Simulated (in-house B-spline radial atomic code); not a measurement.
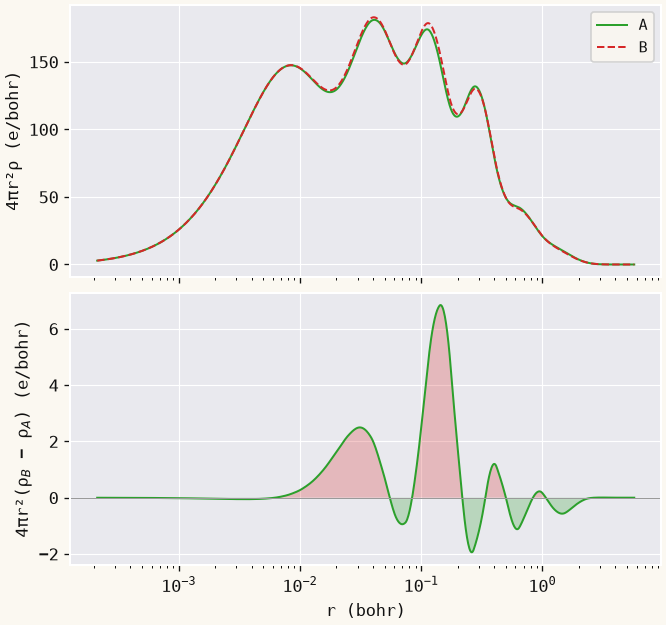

The Pu⁶⁺ ion was computed in two configurations: [Ne] 3s2 3p5 3d10 4s2 4p6 4d10 4f14 5s2 5p6 5d10 5f3 6s2 6p6 (3p1/2: 2, 3p3/2: 3, 5f5/2: 1.2857, 5f7/2: 1.7143); [Xe] 4f14 5d10 5f3 6s2 6p5 (5f5/2: 1.2857, 5f7/2: 1.7143, 6p1/2: 2, 6p3/2: 3). All numbers are computed, not measured: Dirac-Hartree-Fock, average of configuration, Fermi nucleus, basis-set limit (an in-house B-spline radial code).

The plot shows both radial densities and the radial density of run B less that of run A; on the logarithmic r axis, areas aren't charges.

Q: Which run is A and which is B? Where does the charge move?

Answer: A is [Ne] 3s2 3p5 3d10 4s2 4p6 4d10 4f14 5s2 5p6 5d10 5f3 6s2 6p6 (3p1/2: 2, 3p3/2: 3, 5f5/2: 1.2857, 5f7/2: 1.7143); B is [Xe] 4f14 5d10 5f3 6s2 6p5 (5f5/2: 1.2857, 5f7/2: 1.7143, 6p1/2: 2, 6p3/2: 3). B holds 0.76 electrons more than A where the difference is positive (most at r = 0.15 bohr) and 0.76 electrons fewer where it is negative (most at r = 0.26 bohr), with no net change. The energy of B less that of A is −4580 eV.

Time and hardware: of two timed runs behind this, the shorter needed 2.8 s of wall time and the longer 2.9 s, on one thread (processor not recorded).
